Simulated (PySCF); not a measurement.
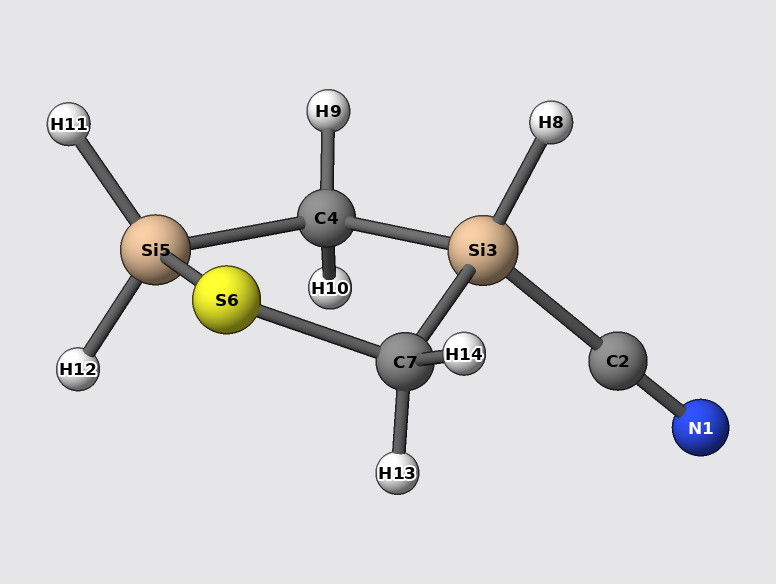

The questions are on isotropic NMR shieldings of the H atoms. Computed geometry: GFN2-xTB optimisation. No frequency run is at hand to confirm it as a minimum. Level of theory: GIAO PBE0/pcSseg-1 NMR shielding, non-relativistic, gas phase (PySCF 2.14.0).

List the isotropic NMR shieldings of the H atoms.

```
atom  σ (ppm)
  H8    27.32
  H9    31.11
 H10    31.14
 H11    26.62
 H12    26.62
 H13    29.37
 H14    29.40
```

The geometry is semi-empirical. Around Si such bond lengths and angles can be off by a tenth of an ångström or more and by several degrees, and values that hang on the shape move with them.

Timing: the PBE0/pcSseg-1 NMR shielding run behind this (14 atoms in its input) took 30 s of wall time on one thread of Arm Neoverse V2, with a peak memory of 0.8 GiB. The host was shared, so the time is rough.
